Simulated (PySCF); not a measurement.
```xyz
14

O    -2.4697    0.6207    0.1686
C    -1.4410    1.1638    0.8619
C    -0.2649    0.5251    0.6635
C     1.1500    0.3645    0.7933
C     2.4961    0.4329    0.4484
C     2.4342   -0.7461   -0.3602
C     1.0389   -0.8611   -0.1365
C    -0.3154   -0.6342   -0.2670
Si   -2.0927   -0.6889   -0.8250
H    -1.6875    1.9994    1.4947
H     3.2737    1.1507    0.6490
H     3.1331   -1.2681   -0.9869
H    -2.3717   -0.2475   -2.1863
H    -2.8839   -1.8117   -0.3397
```

Geometry: GFN2-xTB; ⟨S²⟩ = 0.81, above the pure value of 0.75.

The calculation used UKS B3LYP, pcH-1 on C H O Si, non-relativistic, mean-field spin-orbit, GIAO in PySCF 2.14.0, density-fitted response routines.

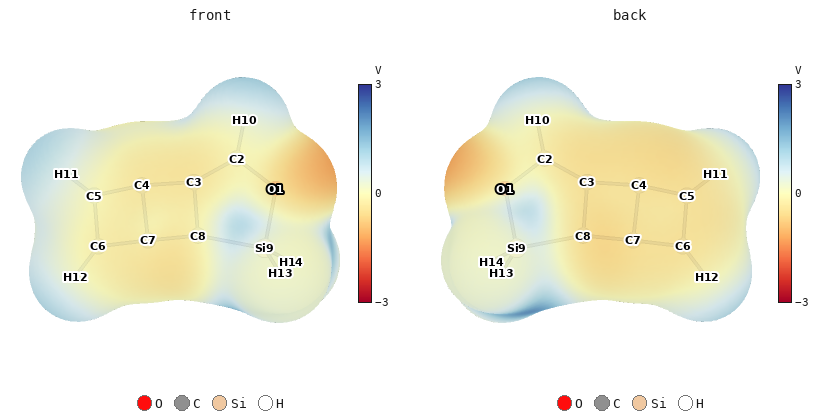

C7H5OSi (doublet). The molecular electrostatic potential painted on the density surface at 0.002 e/bohr³, seen from the front and from behind; the colour scale runs from red (negative) to blue (positive).

> Where is the surface potential most negative and most positive?

The most negative region (about −1.2 V) lies over O1, the most positive (about +2.0 V) over Si9. O1 is a likely acceptor of a hydrogen bond.

Timing: the PySCF run behind this (14 atoms in its input) took 1.8 min on one thread of Arm Neoverse V1, with a peak memory of 0.97 GiB. The host was shared with other jobs.
